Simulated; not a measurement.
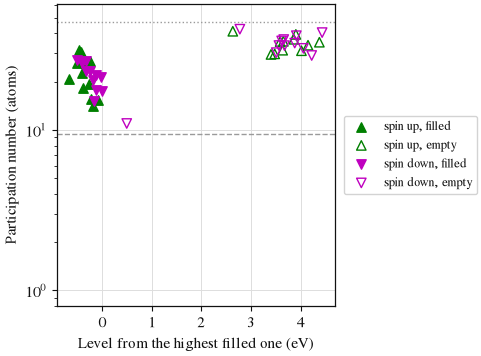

Levels near the gap of a 47-atom cell against the number of atoms over which each spreads (dotted: all atoms; dashed: a fifth of them). Host Cu₂O with Li on a site of Cu and a vacancy of Cu.

Structure: Cu30LiO16 (defect cell), 47 atoms in the cell; a = 8.44 Å, b = 8.44 Å, c = 8.44 Å, α = 90.00°, β = 90.00°, γ = 90.00°.

Computed with an electronic-structure code: DFT, HSE06, PAW, plane waves, one k point, (0.25, 0.25, 0.25), Fermi-Dirac smearing of 0.01 eV.

Question: Which of these levels are localised (under the dashed line)?

Answer: No level is localised: every one shown spreads over more than a fifth of the cell's atoms.

Question: How far apart are the highest filled and the lowest empty level?

Answer: The lowest empty level lies 0.50 eV above the highest filled one.

Question: What is the spin state?

Answer: The cell's moment is 1.0 μB.

One k point in a finite cell, so levels carry errors of tenths of an eV.

Run time: the HSE06 single point behind this (47 atoms in its input) took 3.2 min of wall time on one NVIDIA H100 GPU, with 4 threads of AMD EPYC 7R13. The host was shared, so the time is rough. The program was a development build.
